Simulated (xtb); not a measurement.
## Run report: CH4FNOSi, calculation of the molecule and its ions

System: CH4FNOSi, SMILES N=C(O)[SiH2]F.
Method: GFN2-xTB, ALPB solvent aniline (xtb 6.7.1 later snapshot).

The geometry was optimised with GFN2-xTB/ALPB(aniline).

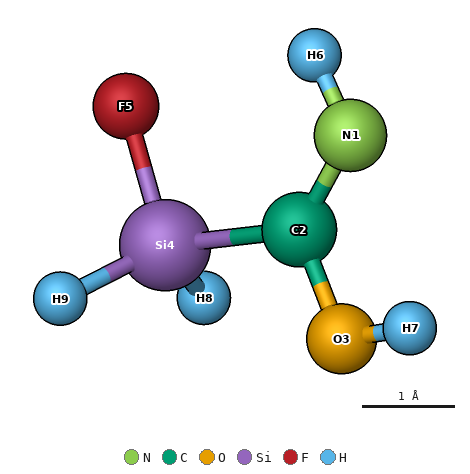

The input geometry (ball-and-stick view, seen at a tilt; atoms are numbered from 1 in the order of the input). Bond lengths as drawn: C–N 1.27 Å, C–O 1.34 Å, C–Si 1.91 Å, F–Si 1.62 Å, H–N 1.01 Å, H–O 0.97 Å and H–Si 1.45 Å.

### Summary

- outcome: converged
- electrons treated: 30
- total energy: −17.679300 hartree
- dispersion energy: −0.004651 hartree
- solvation energy: −0.009498 hartree
- basis functions: 30
- hardware: 1 thread of Arm Neoverse V2, 24 GiB of memory available, shared host
- peak memory: 0.075 GiB

### The input (struc.xyz)
```
9

N      1.06910300     1.20977300    -0.58106700
C      0.65063900     0.13608700    -0.05491900
O      1.55367900    -0.74045500     0.40132100
Si    -1.13312000    -0.49377500     0.22276600
F     -2.08350700     0.67267700    -0.38275000
H      0.34201800     1.83588900    -0.90769700
H      2.45151000    -0.39409500     0.24840800
H     -1.40137900    -1.67013900    -0.58439300
H     -1.44895300    -0.55597200     1.63834100
```

Launched with:
```bash
xtb struc.xyz --gfn 2 --vipea --alpb aniline > xtb.out 2> xtb.err
```

### The program's output
```
* xtb version 6.7.1
   ID    Z sym.   atoms
    1    7 N      1
    2    6 C      2
    3    8 O      3
    4   14 Si     4
    5    9 F      5
    6    1 H      6-9

           -------------------------------------------------
          |                Calculation Setup                |
           -------------------------------------------------

          program call               : xtb struc.xyz --gfn 2 --vipea --alpb aniline
          coordinate file            : struc.xyz
          omp threads                :                     1

           -------------------------------------------------
          |                 G F N 2 - x T B                 |
           -------------------------------------------------

      * Hamiltonian:
        H0-scaling (s, p, d)           1.850000    2.230000    2.230000
        zeta-weighting                 0.500000
      * Dispersion:
        s8                             2.700000
        a1                             0.520000
        a2                             5.000000
        s9                             5.000000
      * Repulsion:
        kExp                           1.500000    1.000000
        rExp                           1.000000
      * Coulomb:
        alpha                          2.000000
        third order                    shell-resolved
        anisotropic                    true
        a3                             3.000000
        a5                             4.000000
        cn-shift                       1.200000
        cn-exp                         4.000000
        max-rad                        5.000000

      * Solvation model:               ALPB
        Solvent                        aniline
        Parameter file                 internal GFN2-xTB/ALPB
        Dielectric constant                6.8882E+00
        Reference state                gsolv [1 M gas/solution]
        Free energy shift                  2.9724E-03 Eh       1.8652E+00 kcal/mol
        Temperature                        2.9815E+02 K
        Density                            1.0200E+00 kg/L
        Solvent mass                       9.3130E+01 g/mol
        Interaction kernel             P16
        Born radius scaling (c1)           1.4855E+00
        Born radii integrator          GBOBC
        Born offset                        0.0000E+00 a0       0.0000E+00 AA
        H-bond correction              true
        Ion screening                  false
        Surface tension                    1.0000E-05 Eh       1.5569E+01 dyn/cm
        Grid points                               230 per atom

          ...................................................
          :                      SETUP                      :
          :.................................................:
          :  # basis functions                  30          :
          :  # atomic orbitals                  29          :
          :  # shells                           15          :
          :  # electrons                        30          :
          :  max. iterations                   250          :
          :  Hamiltonian                  GFN2-xTB          :
          :  restarted?                      false          :
          :  GBSA solvation                   true          :
          :  PC potential                    false          :
          :  electronic temp.          300.0000000     K    :
          :  accuracy                    1.0000000          :
          :  -> integral cutoff          0.2500000E+02      :
          :  -> integral neglect         0.1000000E-07      :
          :  -> SCF convergence          0.1000000E-05 Eh   :
          :  -> wf. convergence          0.1000000E-03 e    :
          :  Broyden damping             0.4000000          :
          :  net charge                          0          :
          :  unpaired electrons                  0          :
          ...................................................

 iter      E             dE          RMSdq      gap      omega  full diag
   1    -17.7605582 -0.177606E+02  0.709E+00    3.73       0.0  T
   2    -17.8053901 -0.448319E-01  0.330E+00    3.56       1.0  T
   3    -17.8052720  0.118085E-03  0.209E+00    3.42       1.0  T
   4    -17.8097318 -0.445973E-02  0.885E-01    3.46       1.0  T
   5    -17.8096493  0.825219E-04  0.576E-01    3.40       1.0  T
   6    -17.8099155 -0.266238E-03  0.144E-01    3.40       1.0  T
   7    -17.8099556 -0.401084E-04  0.828E-02    3.40       1.0  T
   8    -17.8099572 -0.163007E-05  0.343E-02    3.41       1.0  T
   9    -17.8099604 -0.319191E-05  0.977E-03    3.41       3.4  T
  10    -17.8099606 -0.204417E-06  0.373E-03    3.41       8.9  T
  11    -17.8099607 -0.487844E-07  0.333E-04    3.41     100.2  T
  12    -17.8099607 -0.285507E-09  0.217E-04    3.41     153.4  T

   *** convergence criteria satisfied after 12 iterations ***

         #    Occupation            Energy/Eh            Energy/eV
      -------------------------------------------------------------
         1        2.0000           -0.8620943             -23.4588
       ...           ...                  ...                  ...
         9        2.0000           -0.5241748             -14.2635
        10        2.0000           -0.5177374             -14.0884
        11        2.0000           -0.4965629             -13.5122
        12        2.0000           -0.4699455             -12.7879
        13        2.0000           -0.4504231             -12.2566
        14        2.0000           -0.4319584             -11.7542
        15        2.0000           -0.3779478             -10.2845 (HOMO)
        16                         -0.2526996              -6.8763 (LUMO)
        17                         -0.2063072              -5.6139
        18                         -0.1905536              -5.1852
        19                         -0.1289905              -3.5100
        20                         -0.0524473              -1.4272
       ...                                ...                  ...
        29                          0.8528480              23.2072
      -------------------------------------------------------------
                  HL-Gap            0.1252482 Eh            3.4082 eV
             Fermi-level           -0.3153237 Eh           -8.5804 eV

 SCC (total)                   0 d,  0 h,  0 min,  0.004 sec
 SCC setup                      ...        0 min,  0.000 sec (  4.406%)
 Dispersion                     ...        0 min,  0.000 sec (  0.701%)
 classical contributions        ...        0 min,  0.000 sec (  0.139%)
 integral evaluation            ...        0 min,  0.000 sec ( 12.426%)
 iterations                     ...        0 min,  0.002 sec ( 56.320%)
 molecular gradient             ...        0 min,  0.001 sec ( 24.522%)
 printout                       ...        0 min,  0.000 sec (  1.226%)

         :::::::::::::::::::::::::::::::::::::::::::::::::::::
         ::                     SUMMARY                     ::
         :::::::::::::::::::::::::::::::::::::::::::::::::::::
         :: total energy             -17.679300499641 Eh    ::
         :: w/o Gsasa/hb/shift       -17.674779961403 Eh    ::
         :: gradient norm              0.000158732908 Eh/a0 ::
         :: HOMO-LUMO gap              3.408177625596 eV    ::
         ::.................................................::
         :: SCC energy               -17.809957282749 Eh    ::
         :: -> isotropic ES            0.063630478148 Eh    ::
         :: -> anisotropic ES         -0.001802608174 Eh    ::
         :: -> anisotropic XC          0.004464000480 Eh    ::
         :: -> dispersion             -0.004650803471 Eh    ::
         :: -> Gsolv                  -0.009497676136 Eh    ::
         ::    -> Gelec               -0.004977137898 Eh    ::
         ::    -> Gsasa               -0.004893389642 Eh    ::
         ::    -> Ghb                 -0.002599567510 Eh    ::
         ::    -> Gshift               0.002972418914 Eh    ::
         :: repulsion energy           0.130656783109 Eh    ::
         :: add. restraining           0.000000000000 Eh    ::
         :: total charge               0.000000000000 e     ::
         :::::::::::::::::::::::::::::::::::::::::::::::::::::

           -------------------------------------------------
          |        vertical delta SCC IP calculation        |
           -------------------------------------------------

 iter      E             dE          RMSdq      gap      omega  full diag
   1    -17.3406695 -0.173407E+02  0.304E+00    3.41       0.0  T
   2    -17.3705220 -0.298525E-01  0.264E+00    3.65       1.0  T
   3    -17.3750737 -0.455173E-02  0.204E+00    3.56       1.0  T
   4    -17.3691197  0.595403E-02  0.117E+00    3.69       1.0  T
   5    -17.3758496 -0.672987E-02  0.356E-01    3.61       1.0  T
   6    -17.3758972 -0.476120E-04  0.754E-02    3.62       1.0  T
   7    -17.3759010 -0.379639E-05  0.439E-02    3.62       1.0  T
   8    -17.3759031 -0.208535E-05  0.137E-02    3.62       2.4  T
   9    -17.3759032 -0.113050E-06  0.496E-03    3.62       6.7  T
  10    -17.3759032 -0.136447E-07  0.197E-03    3.62      17.0  T
  11    -17.3759032 -0.229801E-08  0.534E-04    3.62      62.4  T
  12    -17.3759032 -0.142546E-09  0.123E-04    3.62     271.1  T
     SCC iter.                  ...        0 min,  0.002 sec
     gradient                   ...        0 min,  0.001 sec
------------------------------------------------------------------------
empirical IP shift (eV):    4.8455
delta SCC IP (eV):    6.9658
------------------------------------------------------------------------
           -------------------------------------------------
          |        vertical delta SCC EA calculation        |
           -------------------------------------------------

 iter      E             dE          RMSdq      gap      omega  full diag
   1    -17.8956717 -0.178957E+02  0.528E+00    1.85       0.0  T
   2    -17.9919736 -0.963019E-01  0.581E+00    0.62       1.0  T
   3    -18.0005899 -0.861629E-02  0.487E+00    0.72       1.0  T
   4    -17.9809356  0.196543E-01  0.267E+00    0.31       1.0  T
   5    -18.0055255 -0.245899E-01  0.821E-01    0.92       1.0  T
   6    -18.0065804 -0.105490E-02  0.462E-01    0.84       1.0  T
   7    -18.0066253 -0.448584E-04  0.113E-01    0.85       1.0  T
   8    -18.0066364 -0.111432E-04  0.583E-02    0.83       1.0  T
   9    -18.0066373 -0.855361E-06  0.122E-02    0.83       2.7  T
  10    -18.0066377 -0.366572E-06  0.435E-03    0.83       7.7  T
  11    -18.0066377 -0.170031E-08  0.148E-03    0.83      22.5  T
  12    -18.0066377 -0.213927E-08  0.217E-04    0.83     153.8  T
  13    -18.0066377 -0.315161E-10  0.486E-05    0.83     685.4  T
     SCC iter.                  ...        0 min,  0.002 sec
     gradient                   ...        0 min,  0.001 sec
------------------------------------------------------------------------
empirical EA shift (eV):    4.8455
delta SCC EA (eV):    0.5063
------------------------------------------------------------------------
           -------------------------------------------------
          |                Property Printout                |
           -------------------------------------------------

    * Orbital Energies and Occupations

         #    Occupation            Energy/Eh            Energy/eV
      -------------------------------------------------------------
         1        2.0000           -0.7748533             -21.0848
       ...           ...                  ...                  ...
         4        2.0000           -0.5466742             -14.8758
         5        2.0000           -0.5295214             -14.4090
         6        2.0000           -0.4779526             -13.0058
         7        2.0000           -0.4545584             -12.3692
         8        2.0000           -0.4518054             -12.2943
         9        2.0000           -0.4461869             -12.1414
        10        2.0000           -0.4445392             -12.0965
        11        2.0000           -0.4056429             -11.0381
        12        2.0000           -0.3873652             -10.5407
        13        2.0000           -0.3727475             -10.1430
        14        2.0000           -0.3222187              -8.7680
        15        2.0000           -0.2786912              -7.5836
        16        1.0000           -0.1414676              -3.8495 (HOMO)
        17        0.0000           -0.1108894              -3.0175 (LUMO)
        18                         -0.0996542              -2.7117
        19                         -0.0288520              -0.7851
        20                          0.0504109               1.3718
        21                          0.0549517               1.4953
        22                          0.1539890               4.1903
        23                          0.2207508               6.0069
        24                          0.3149904               8.5713
        25                          0.4364986              11.8777
        26                          0.6611799              17.9916
        27                          0.6786232              18.4663
       ...                                ...                  ...
        29                          0.9423456              25.6425
      -------------------------------------------------------------
                  HL-Gap            0.0305782 Eh            0.8321 eV
             Fermi-level           -0.1681290 Eh           -4.5750 eV

     #   Z          covCN         q      C6AA      α(0)
     1   7          1.778    -0.574    36.800     8.984
     2   6          2.637     0.050    26.854     8.477
     3   8          1.670    -0.508    23.056     6.482
     4  14          3.433     0.399   106.829    20.203
     5   9          0.705    -0.391    13.423     4.326
     6   1          0.860     0.040     2.464     2.459
     7   1          0.804     0.300     0.722     1.335
     8   1          0.921    -0.158     8.132     4.460
     9   1          0.921    -0.158     8.124     4.458

 Mol. C6AA /au·bohr⁶  :       1420.981668
 Mol. C8AA /au·bohr⁸  :      42398.538025
 Mol. α(0) /au        :         61.183130

Wiberg/Mayer (AO) data.
largest (>0.10) Wiberg bond orders for each atom

 ---------------------------------------------------------------------------
     #   Z sym  total        # sym  WBO       # sym  WBO       # sym  WBO
 ---------------------------------------------------------------------------
     1   7      2.735 --     2      1.508     6      0.975     4      0.164
     2   6      3.784 --     1      1.508     4      1.164     3      1.014
     3   8      2.001 --     2      1.014     7      0.878
     4  14      4.016 --     2      1.164     5      0.917     9      0.866
                             8      0.866     1      0.164
     5   9      1.007 --     4      0.917
     6   1      0.998 --     1      0.975
     7   1      0.910 --     3      0.878
     8   1      0.975 --     4      0.866
     9   1      0.975 --     4      0.866
 ---------------------------------------------------------------------------

Topologies differ in total number of bonds
Writing topology from bond orders to xtbtopo.mol

molecular dipole:
                 x           y           z       tot (Debye)
 q only:        0.363      -0.876       0.448
   full:        0.027      -0.993       0.500       2.826
molecular quadrupole (traceless):
                xx          xy          yy          xz          yz          zz
 q only:       -2.714      -0.774      -0.694       0.221       2.700       3.408
  q+dip:       -2.367       0.019      -1.631      -0.192       3.749       3.998
   full:       -1.935      -1.134      -1.047       0.429       2.646       2.983

           -------------------------------------------------
          | TOTAL ENERGY              -17.875977485802 Eh   |
          | GRADIENT NORM               0.186442196056 Eh/α |
          | HOMO-LUMO GAP               0.832075185211 eV   |
           -------------------------------------------------

------------------------------------------------------------------------
------------------------------------------------------------------------
 total:
 *  cpu-time:     0 d,  0 h,  0 min,  0.017 sec
 * ratio c/w:     1.000 speedup
 SCF:
 *  cpu-time:     0 d,  0 h,  0 min,  0.011 sec
 * ratio c/w:     1.000 speedup
```

### Standard error
```
normal termination of xtb
```
